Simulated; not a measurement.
Geometry relaxation of WH2ClOF5 (part 2 of 2)

The same run, continued: WH2ClOF5; RKS BHLYP/def2-SVP. It belongs to a series of runs on one base structure; here: end point B relaxed.

Geometry of the input (Å):
```
W  0.3820  0.2324  -0.2799
F  -0.3340  -0.2577  2.6553
Cl 2.3922  -0.2104  -1.3239
F  0.3168  1.9064  -1.0692
F  -1.3146  0.5309  0.3504
F  0.3889  -1.4479  0.4359
F  -0.3833  -0.3859  -1.8345
O  1.3340  1.0701  1.1305
H  2.0086  1.7508  1.1467
H  0.3013  0.3389  2.9415
```

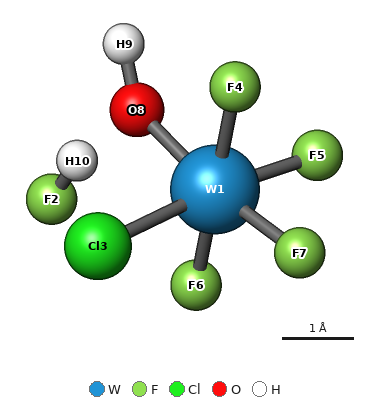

*The geometry at step 23 of the log (ball-and-stick view, seen at a tilt; atoms are numbered from 1 in the order of the input).*

## Trajectory as extended XYZ, continued
```
10
Properties=species:S:1:pos:R:3:forces:R:3 step=11 energy=-29992.36840
W     0.3877    0.2429   -0.4221    0.0349   0.0710  -0.0589
F     0.0218   -0.2394    3.3174    0.1553   0.0922  -0.1612
Cl    2.4436   -0.3794   -1.2092   -0.0907  -0.0208  -0.0024
F     0.5300    1.9231   -1.1814   -0.0176  -0.0680   0.0285
F    -1.3433    0.6272    0.0837    0.0534   0.0083   0.0134
F     0.2008   -1.3691    0.4263    0.0150   0.0326  -0.0236
F    -0.3348   -0.3186   -2.0176    0.0496  -0.0128   0.0052
O     1.1114    1.0210    1.1045    0.0665   0.2424   0.1417
H     1.4779    1.8806    1.3441   -0.1263  -0.2565  -0.0954
H     0.5967    0.1394    2.7071   -0.1401  -0.0884   0.1529
10
Properties=species:S:1:pos:R:3:forces:R:3 step=12 energy=-29992.37142
W     0.3820    0.2443   -0.4314   -0.0667  -0.1223  -0.0595
F     0.1229   -0.2648    3.3388   -0.0315  -0.0431   0.0767
Cl    2.4389   -0.4132   -1.1654    0.0226  -0.0234  -0.0167
F     0.5670    1.9199   -1.1870    0.0163   0.0060   0.0395
F    -1.3498    0.6623    0.0418   -0.0352  -0.0046  -0.0238
F     0.1524   -1.3615    0.4164    0.0009   0.0208  -0.0328
F    -0.3120   -0.3083   -2.0419   -0.0215  -0.0155  -0.0233
O     1.0607    1.0090    1.1215    0.1055   0.1857   0.0942
H     1.3806    1.8866    1.3427   -0.0046  -0.0094   0.0056
H     0.6493    0.1532    2.7171    0.0142   0.0059  -0.0601
10
Properties=species:S:1:pos:R:3:forces:R:3 step=13 energy=-29992.37438
W     0.3788    0.2513   -0.4320   -0.0491  -0.0685  -0.0432
F     0.1893   -0.3080    3.3645    0.1141   0.0787  -0.1448
Cl    2.4329   -0.4509   -1.1358   -0.0105   0.0201   0.0297
F     0.5970    1.9182   -1.1995    0.0061  -0.0313   0.0179
F    -1.3601    0.6877    0.0048    0.0228  -0.0231  -0.0289
F     0.1236   -1.3421    0.4329    0.0022   0.0584  -0.0113
F    -0.2996   -0.3119   -2.0463   -0.0228   0.0189   0.0037
O     1.0339    1.0401    1.1233    0.0521   0.0316   0.0018
H     1.3279    1.9281    1.3381   -0.0036  -0.0078   0.0231
H     0.6681    0.1153    2.7026   -0.1113  -0.0769   0.1520
10
Properties=species:S:1:pos:R:3:forces:R:3 step=14 energy=-29992.37553
W     0.3744    0.2523   -0.4347   -0.0048  -0.0457   0.0035
F     0.2273   -0.3397    3.3667    0.1295   0.1205  -0.1778
Cl    2.4325   -0.4615   -1.1127   -0.0206   0.0074   0.0043
F     0.6091    1.9154   -1.2050   -0.0030  -0.0187   0.0044
F    -1.3673    0.6968   -0.0165    0.0285  -0.0080  -0.0034
F     0.1053   -1.3342    0.4373   -0.0013   0.0462  -0.0134
F    -0.2975   -0.3111   -2.0518    0.0089   0.0131   0.0078
O     1.0248    1.0466    1.1222   -0.0086   0.0404   0.0062
H     1.3082    1.9386    1.3375   -0.0049  -0.0346  -0.0015
H     0.6751    0.1248    2.7096   -0.1236  -0.1206   0.1699
10
Properties=species:S:1:pos:R:3:forces:R:3 step=15 energy=-29992.37633
W     0.3712    0.2529   -0.4347   -0.0111  -0.0280   0.0037
F     0.2617   -0.3603    3.3669    0.1077   0.1094  -0.1525
Cl    2.4313   -0.4676   -1.0961   -0.0079  -0.0066   0.0122
F     0.6195    1.9115   -1.2096   -0.0059  -0.0014   0.0069
F    -1.3715    0.7069   -0.0322    0.0122  -0.0020  -0.0071
F     0.0870   -1.3271    0.4428    0.0083   0.0260  -0.0147
F    -0.2903   -0.3125   -2.0553    0.0022   0.0056   0.0081
O     1.0090    1.0521    1.1257   -0.0019   0.0231  -0.0079
H     1.2917    1.9450    1.3364    0.0003  -0.0146   0.0042
H     0.6823    0.1267    2.7088   -0.1037  -0.1115   0.1471
10
Properties=species:S:1:pos:R:3:forces:R:3 step=16 energy=-29992.37734
W     0.3639    0.2568   -0.4353   -0.0183  -0.0093   0.0190
F     0.3276   -0.3973    3.3639    0.1051   0.1306  -0.1682
Cl    2.4286   -0.4870   -1.0515    0.0021   0.0065  -0.0078
F     0.6314    1.9091   -1.2170    0.0155   0.0003   0.0022
F    -1.3816    0.7243   -0.0617   -0.0013  -0.0106  -0.0013
F     0.0575   -1.3133    0.4502   -0.0165   0.0026  -0.0024
F    -0.2774   -0.3140   -2.0620    0.0109  -0.0004   0.0057
O     0.9803    1.0650    1.1301   -0.0035  -0.0172  -0.0325
H     1.2654    1.9578    1.3342    0.0086   0.0305   0.0171
H     0.6960    0.1264    2.7019   -0.1025  -0.1331   0.1681
10
Properties=species:S:1:pos:R:3:forces:R:3 step=17 energy=-29992.37800
W     0.3562    0.2587   -0.4342   -0.0016   0.0000  -0.0030
F     0.3908   -0.4305    3.3630    0.1149   0.1848  -0.2199
Cl    2.4256   -0.4957   -1.0217   -0.0075  -0.0102   0.0198
F     0.6491    1.9035   -1.2233   -0.0102   0.0026   0.0101
F    -1.3924    0.7395   -0.0904    0.0076   0.0001  -0.0138
F     0.0227   -1.3019    0.4580    0.0091   0.0032  -0.0124
F    -0.2617   -0.3187   -2.0676   -0.0058   0.0021   0.0131
O     0.9541    1.0757    1.1342   -0.0039  -0.0232  -0.0279
H     1.2423    1.9684    1.3344    0.0090   0.0285   0.0137
H     0.7051    0.1286    2.7003   -0.1117  -0.1879   0.2203
10
Properties=species:S:1:pos:R:3:forces:R:3 step=18 energy=-29992.37889
W     0.3531    0.2611   -0.4353    0.0110  -0.0170   0.0111
F     0.4225   -0.4467    3.3608    0.0798   0.1510  -0.1704
Cl    2.4235   -0.5070   -1.0008   -0.0085   0.0087  -0.0025
F     0.6525    1.9044   -1.2254    0.0033  -0.0082  -0.0026
F    -1.3968    0.7455   -0.1034    0.0047  -0.0050   0.0019
F     0.0125   -1.2976    0.4575   -0.0146   0.0128  -0.0039
F    -0.2577   -0.3189   -2.0702    0.0080   0.0058   0.0042
O     0.9448    1.0813    1.1338   -0.0106   0.0066  -0.0090
H     1.2334    1.9743    1.3346   -0.0001   0.0000   0.0039
H     0.7039    0.1312    2.7010   -0.0731  -0.1546   0.1673
10
Properties=species:S:1:pos:R:3:forces:R:3 step=19 energy=-29992.38006
W     0.3478    0.2634   -0.4352    0.0110  -0.0014   0.0056
F     0.4700   -0.4663    3.3603    0.0354   0.0683  -0.0776
Cl    2.4207   -0.5162   -0.9747   -0.0094   0.0034   0.0039
F     0.6645    1.9008   -1.2309   -0.0022  -0.0058  -0.0061
F    -1.4039    0.7573   -0.1270    0.0024   0.0008   0.0050
F    -0.0127   -1.2888    0.4611   -0.0069   0.0084  -0.0001
F    -0.2477   -0.3217   -2.0738    0.0085   0.0029  -0.0017
O     0.9243    1.0908    1.1354    0.0017   0.0163   0.0010
H     1.2152    1.9834    1.3370   -0.0115  -0.0246  -0.0030
H     0.7136    0.1251    2.7006   -0.0288  -0.0683   0.0731
10
Properties=species:S:1:pos:R:3:forces:R:3 step=20 energy=-29992.38116
W     0.3314    0.2714   -0.4364   -0.0284   0.0006  -0.0153
F     0.6053   -0.5184    3.3560    0.0604   0.1978  -0.2193
Cl    2.4108   -0.5474   -0.8904   -0.0436   0.0186   0.0112
F     0.6954    1.8920   -1.2487   -0.0048  -0.0382   0.0307
F    -1.4246    0.7931   -0.1936    0.0597  -0.0148  -0.0070
F    -0.0851   -1.2621    0.4700    0.0023   0.0366  -0.0265
F    -0.2158   -0.3277   -2.0875    0.0129   0.0019   0.0326
O     0.8641    1.1144    1.1407    0.0140  -0.0102  -0.0104
H     1.1558    2.0053    1.3468   -0.0127  -0.0054  -0.0008
H     0.7547    0.1071    2.6956   -0.0597  -0.1870   0.2047
10
Properties=species:S:1:pos:R:3:forces:R:3 step=21 energy=-29992.37741 accepted=F
W     0.3272    0.2720   -0.4350    0.0254  -0.0204  -0.0227
F     0.6871   -0.5528    3.3372    0.0228   0.5702  -0.5299
Cl    2.4063   -0.5578   -0.8640   -0.0444   0.0076   0.0170
F     0.7113    1.8858   -1.2510   -0.0162  -0.0241   0.0217
F    -1.4278    0.8070   -0.2142    0.0415  -0.0050  -0.0036
F    -0.1120   -1.2537    0.4739    0.0063   0.0397  -0.0288
F    -0.2056   -0.3319   -2.0888    0.0033   0.0024   0.0280
O     0.8477    1.1209    1.1429   -0.0323   0.0118   0.0240
H     1.1379    2.0123    1.3495   -0.0011  -0.0132  -0.0123
H     0.7198    0.1260    2.7022   -0.0052  -0.5690   0.5065
10
Properties=species:S:1:pos:R:3:forces:R:3 step=22 energy=-29992.38213
W     0.3343    0.2708   -0.4291   -0.0163  -0.0104   0.0244
F     0.6139   -0.5392    3.3166    0.0286   0.0756  -0.0740
Cl    2.4081   -0.5517   -0.8773    0.0408  -0.0166  -0.0027
F     0.7011    1.8864   -1.2452    0.0087   0.0342  -0.0344
F    -1.4178    0.7988   -0.1898   -0.0478   0.0173   0.0023
F    -0.0894   -1.2553    0.4832   -0.0011  -0.0143   0.0045
F    -0.2161   -0.3364   -2.0745   -0.0023  -0.0062  -0.0296
O     0.8638    1.1241    1.1433    0.0191  -0.0037   0.0266
H     1.1435    2.0198    1.3445   -0.0071  -0.0049   0.0002
H     0.7505    0.1103    2.6810   -0.0226  -0.0710   0.0828
10
Properties=species:S:1:pos:R:3:forces:R:3 step=23 energy=-29992.38264
W     0.3309    0.2719   -0.4357    0.0725   0.0038  -0.0082
F     0.7114   -0.5492    3.3270    0.0014  -0.0250   0.0264
Cl    2.4010   -0.5898   -0.8548   -0.0752   0.0621   0.0476
F     0.7319    1.8809   -1.2529    0.0038  -0.0324   0.0225
F    -1.4196    0.8245   -0.2241    0.0130  -0.0106  -0.0159
F    -0.1269   -1.2497    0.4684   -0.0084  -0.0010   0.0013
F    -0.2039   -0.3284   -2.0895   -0.0190   0.0080   0.0131
O     0.8342    1.1227    1.1482    0.0029   0.0277  -0.0213
H     1.0712    2.0276    1.3666    0.0021  -0.0467  -0.0277
H     0.7616    0.1170    2.6995    0.0069   0.0140  -0.0377
10
Properties=species:S:1:pos:R:3:forces:R:3 step=24 energy=-29992.38355
W     0.3229    0.2720   -0.4356    0.0561   0.0371   0.0224
F     0.7427   -0.5630    3.3173    0.0111   0.0786  -0.0743
Cl    2.4027   -0.5818   -0.8130   -0.0787   0.0062  -0.0105
F     0.7401    1.8752   -1.2566   -0.0168  -0.0296   0.0195
F    -1.4271    0.8347   -0.2425    0.0328   0.0025   0.0044
F    -0.1515   -1.2435    0.4707    0.0060   0.0025  -0.0163
F    -0.2028   -0.3317   -2.0912    0.0354  -0.0124   0.0176
O     0.8212    1.1260    1.1478   -0.0363   0.0525   0.0023
H     1.0637    2.0302    1.3635   -0.0035  -0.0529  -0.0264
H     0.7799    0.1096    2.6924   -0.0061  -0.0843   0.0613
10
Properties=species:S:1:pos:R:3:forces:R:3 step=25 energy=-29992.38478
W     0.3188    0.2750   -0.4301    0.0015   0.0193   0.0002
F     0.7805   -0.5812    3.2981    0.0126   0.1206  -0.1165
Cl    2.3938   -0.5921   -0.7870   -0.0243   0.0045   0.0065
F     0.7493    1.8715   -1.2561   -0.0063  -0.0132   0.0104
F    -1.4309    0.8462   -0.2608    0.0216  -0.0073  -0.0043
F    -0.1718   -1.2340    0.4787    0.0011   0.0087  -0.0070
F    -0.1881   -0.3390   -2.0876    0.0066  -0.0039   0.0055
O     0.7997    1.1382    1.1531    0.0001   0.0175   0.0029
H     1.0477    2.0417    1.3631   -0.0037  -0.0276  -0.0097
H     0.7928    0.1014    2.6814   -0.0093  -0.1185   0.1122
10
Properties=species:S:1:pos:R:3:forces:R:3 step=26 energy=-29992.38530
W     0.3112    0.2783   -0.4270   -0.0089   0.0058  -0.0186
F     0.8617   -0.6023    3.2758   -0.0160   0.2455  -0.2229
Cl    2.3830   -0.6106   -0.7420   -0.0203   0.0168   0.0109
F     0.7675    1.8659   -1.2567   -0.0031  -0.0225   0.0205
F    -1.4371    0.8656   -0.2931    0.0388  -0.0213  -0.0058
F    -0.2083   -1.2216    0.4817   -0.0063   0.0238  -0.0064
F    -0.1704   -0.3439   -2.0893   -0.0028   0.0048   0.0152
O     0.7688    1.1482    1.1596   -0.0056  -0.0026  -0.0129
H     1.0148    2.0523    1.3682    0.0022  -0.0100   0.0004
H     0.8007    0.0957    2.6755    0.0220  -0.2404   0.2195
10
Properties=species:S:1:pos:R:3:forces:R:3 step=27 energy=-29992.38620
W     0.3100    0.2779   -0.4263    0.0008   0.0054  -0.0038
F     0.8684   -0.6031    3.2685   -0.0074   0.1303  -0.1179
Cl    2.3822   -0.6090   -0.7379   -0.0054   0.0010   0.0083
F     0.7690    1.8650   -1.2545   -0.0042  -0.0035   0.0062
F    -1.4376    0.8653   -0.2961    0.0106  -0.0058  -0.0052
F    -0.2130   -1.2202    0.4825   -0.0026   0.0070  -0.0006
F    -0.1691   -0.3449   -2.0889   -0.0022   0.0000   0.0010
O     0.7657    1.1480    1.1606   -0.0046   0.0027  -0.0053
H     1.0165    2.0508    1.3684    0.0015  -0.0059  -0.0010
H     0.7997    0.0978    2.6763    0.0135  -0.1313   0.1183
10
Properties=species:S:1:pos:R:3:forces:R:3 step=28 energy=-29992.38709
W     0.3047    0.2815   -0.4266   -0.0085   0.0321   0.0395
F     0.9201   -0.6206    3.2542    0.0081  -0.0257   0.0104
Cl    2.3762   -0.6150   -0.7074    0.0058  -0.0052   0.0018
F     0.7763    1.8617   -1.2596    0.0043   0.0047  -0.0064
F    -1.4420    0.8765   -0.3215   -0.0013  -0.0006  -0.0037
F    -0.2380   -1.2061    0.4879   -0.0022  -0.0086   0.0035
F    -0.1587   -0.3532   -2.0891    0.0043  -0.0017  -0.0047
O     0.7453    1.1591    1.1604   -0.0072  -0.0379  -0.0151
H     1.0048    2.0581    1.3726   -0.0002   0.0076  -0.0026
H     0.8032    0.0856    2.6817   -0.0031   0.0352  -0.0229
10
Properties=species:S:1:pos:R:3:forces:R:3 step=29 energy=-29992.38784
W     0.2941    0.2855   -0.4220   -0.0331  -0.0014   0.0276
F     0.9985   -0.6459    3.2150   -0.0165   0.0923  -0.0740
Cl    2.3649   -0.6275   -0.6522   -0.0096  -0.0032   0.0010
F     0.7933    1.8545   -1.2603    0.0009   0.0014   0.0010
F    -1.4507    0.8945   -0.3610    0.0238  -0.0033  -0.0027
F    -0.2822   -1.1883    0.4961    0.0098   0.0096  -0.0166
F    -0.1384   -0.3635   -2.0879    0.0083   0.0026   0.0104
O     0.7095    1.1718    1.1659    0.0066  -0.0243   0.0017
H     0.9781    2.0673    1.3810   -0.0068   0.0092  -0.0080
H     0.8248    0.0793    2.6780    0.0164  -0.0829   0.0597
10
Properties=species:S:1:pos:R:3:forces:R:3 step=30 energy=-29992.38805
W     0.2900    0.2874   -0.4180   -0.0131  -0.0276   0.0049
F     1.0400   -0.6521    3.1897   -0.0341   0.1236  -0.0900
Cl    2.3558   -0.6422   -0.6258   -0.0058   0.0219   0.0013
F     0.8004    1.8533   -1.2553    0.0153  -0.0041  -0.0040
F    -1.4532    0.9021   -0.3773    0.0125  -0.0111   0.0017
F    -0.2997   -1.1822    0.4982   -0.0119   0.0135  -0.0051
F    -0.1265   -0.3662   -2.0863   -0.0020   0.0124   0.0075
O     0.6934    1.1772    1.1706    0.0113  -0.0151   0.0068
H     0.9632    2.0726    1.3851   -0.0083   0.0051  -0.0079
H     0.8285    0.0778    2.6718    0.0362  -0.1185   0.0848
10
Properties=species:S:1:pos:R:3:forces:R:3 step=31 energy=-29992.38838
W     0.2886    0.2855   -0.4165    0.0138  -0.0107  -0.0167
F     1.0460   -0.6492    3.1864   -0.0206   0.0698  -0.0529
Cl    2.3561   -0.6404   -0.6226   -0.0137   0.0029   0.0049
F     0.8057    1.8502   -1.2526   -0.0018  -0.0004   0.0006
F    -1.4531    0.9041   -0.3786    0.0079  -0.0006   0.0013
F    -0.3064   -1.1832    0.4972    0.0008   0.0034  -0.0028
F    -0.1262   -0.3647   -2.0865   -0.0026   0.0054   0.0080
O     0.6918    1.1748    1.1725   -0.0024  -0.0029   0.0090
H     0.9573    2.0720    1.3850   -0.0053   0.0016  -0.0059
H     0.8319    0.0786    2.6683    0.0239  -0.0686   0.0544
10
Properties=species:S:1:pos:R:3:forces:R:3 step=32 energy=-29992.38858
W     0.2893    0.2850   -0.4173   -0.0047  -0.0023  -0.0013
F     1.0574   -0.6513    3.1859   -0.0133   0.0404  -0.0321
Cl    2.3539   -0.6458   -0.6187   -0.0009  -0.0017   0.0015
F     0.8118    1.8485   -1.2524    0.0006   0.0014   0.0019
F    -1.4511    0.9079   -0.3808    0.0057  -0.0008  -0.0006
F    -0.3102   -1.1829    0.4949    0.0002   0.0010  -0.0026
F    -0.1271   -0.3617   -2.0882    0.0001   0.0010   0.0046
O     0.6883    1.1746    1.1729    0.0009   0.0032   0.0045
H     0.9438    2.0756    1.3822   -0.0047  -0.0050  -0.0031
H     0.8358    0.0779    2.6741    0.0161  -0.0371   0.0272
10
Properties=species:S:1:pos:R:3:forces:R:3 step=33 energy=-29992.38878
W     0.2875    0.2839   -0.4147   -0.0090  -0.0011  -0.0011
F     1.0807   -0.6566    3.1698    0.0011  -0.0027   0.0004
Cl    2.3488   -0.6560   -0.6012   -0.0009  -0.0018   0.0022
F     0.8237    1.8446   -1.2473   -0.0025  -0.0022   0.0017
F    -1.4503    0.9151   -0.3901    0.0032   0.0005  -0.0021
F    -0.3248   -1.1810    0.4937    0.0034   0.0033  -0.0035
F    -0.1228   -0.3598   -2.0882    0.0015  -0.0008   0.0015
O     0.6762    1.1762    1.1768    0.0082   0.0095   0.0043
H     0.9200    2.0816    1.3813   -0.0047  -0.0072  -0.0006
H     0.8530    0.0798    2.6727   -0.0003   0.0025  -0.0028
10
Properties=species:S:1:pos:R:3:forces:R:3 step=34 energy=-29992.38883
W     0.2850    0.2841   -0.4123    0.0024   0.0025   0.0037
F     1.1050   -0.6641    3.1531   -0.0043   0.0121  -0.0085
Cl    2.3437   -0.6638   -0.5803   -0.0018  -0.0024  -0.0064
F     0.8324    1.8410   -1.2446   -0.0030  -0.0033   0.0007
F    -1.4506    0.9222   -0.4005    0.0042   0.0010   0.0029
F    -0.3386   -1.1769    0.4948   -0.0011   0.0026  -0.0027
F    -0.1180   -0.3603   -2.0873    0.0054  -0.0031   0.0020
O     0.6666    1.1795    1.1796   -0.0049   0.0082  -0.0024
H     0.9005    2.0882    1.3809   -0.0015  -0.0064   0.0028
H     0.8658    0.0778    2.6693    0.0047  -0.0112   0.0079
```

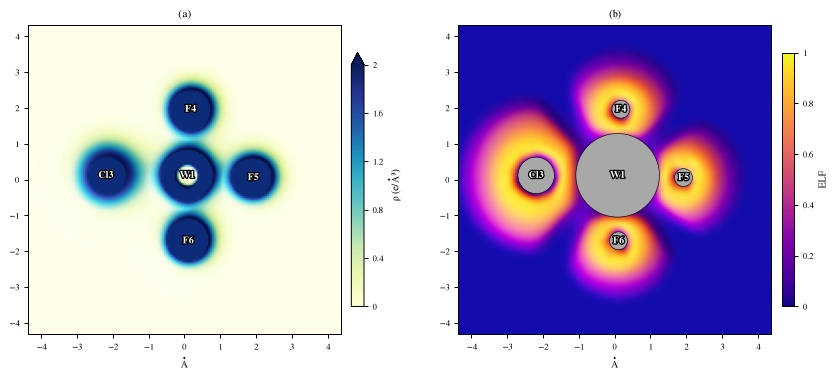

*(a) total electron density; (b) electron localisation function on the plane of atoms Cl3, W1 and F6. Grey discs, where drawn, cover atomic cores.*

W–F (1.83 Å): ρ is about 1.2 e/Å³ halfway; the ELF peaks at about 0.85 in the valence shell of F, 0.5 Å from its nucleus, and drops to about 0.20 between the two atoms. W–Cl (2.27 Å): ρ is about 0.73 e/Å³ halfway; the ELF peaks at about 0.85 in the valence shell of Cl, 0.8 Å from its nucleus, and is about 0.40 at the midpoint.

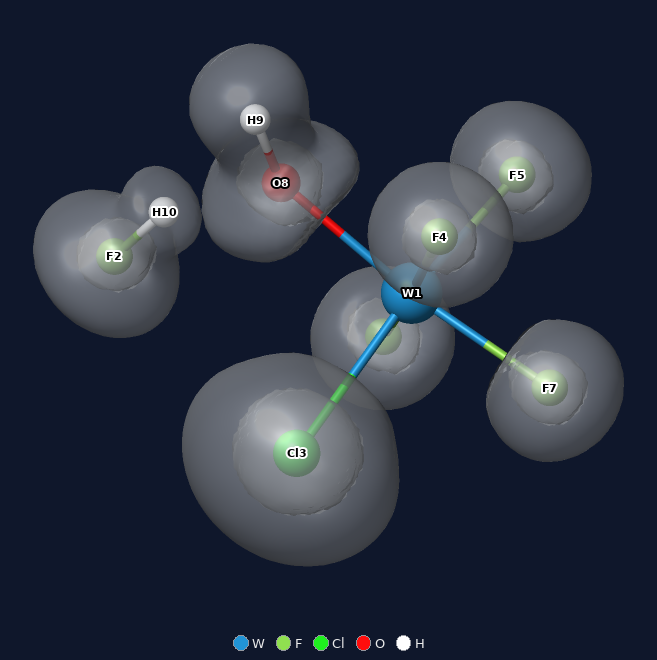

*Isosurface of the electron localisation function at 0.75 (grey), seen at a tilt. Core shells and regions of very low density are left out.*

Values along some short contacts: O8···H10 (1.86 Å): the ELF is only about 0.10 between them; a closed-shell contact with the geometry of a hydrogen bond. W–F (1.83 Å): the ELF peaks at about 0.85 in the valence shell of F, 0.5 Å from its nucleus, and drops to about 0.20 between the two atoms.

## Results in brief

| quantity | value |
| --- | --- |
| outcome | converged |
| total energy | −29992.3891 eV |
| mean-field energy | −29992.3891 eV |
| largest force (length of the vector) at the end | 0.015 eV/Å |
| wall time | 2.1 min (CPU time 8.1 min) |
| peak memory | 0.47 GiB |

Hardware used: 4 threads of Arm Neoverse V2. The host was shared with other jobs. The program was a development build.
